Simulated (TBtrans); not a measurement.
# 21 atomic layers of InP(001), P-terminated, between Au(100) leads: one junction, two ways to compute it

The conductance of 21 atomic layers of InP(001), P-terminated, between Au(100) leads, counted for one cell of the surface net, at zero bias, for electrons of each energy, on one geometry (PBE, SIESTA), by DZP basis; SZP basis. SZ, SZP and DZP are atomic-orbital bases of growing size. To fit on one net, parts of the stack are strained in the plane by up to 1.1 %. Spin–orbit coupling is left out. Both spins are treated alike.

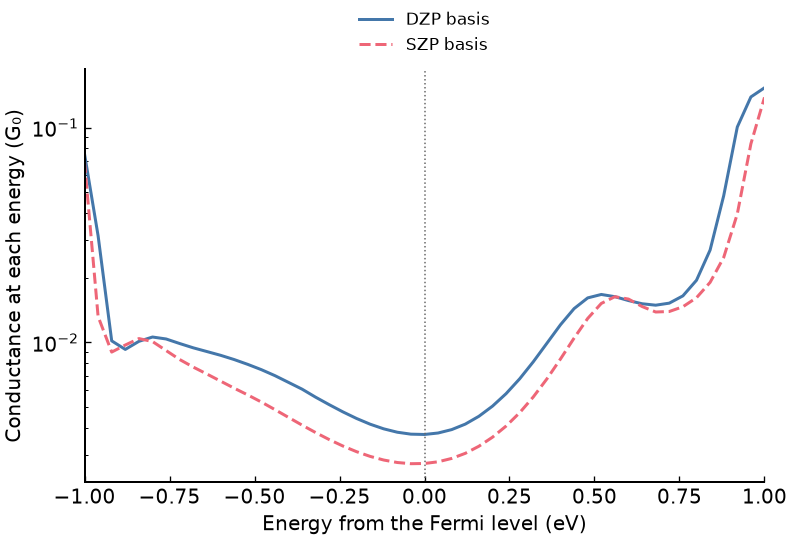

| run | conductance at the Fermi level (G₀ = 2e²/h) |
| --- | --- |
| DZP basis | 0.00373 |
| SZP basis | 0.00273 |

At the Fermi level the largest conductance, 0.00373 G₀ (DZP basis), is 1.4 times the smallest, 0.00273 G₀ (SZP basis). Elsewhere in the window they part by up to a factor of 2.5. PBE makes the gap of a semiconductor too small, which as a rule lets too much through.

Wall times in the study that this comes from, which may hold more runs than are used here (TBtrans, transmission, PBE, In10P11Au26, 47 atoms, k-mesh 6×6×2, transverse mesh 8×8), all on 4 MPI ranks of Arm Neoverse V1, shared host:

| basis | wall time |
| --- | --- |
| DZP | 2.9 min |
| SZP | 59 s |

Each time is that of one step. Some steps read the files of earlier runs, which need not all be listed here.
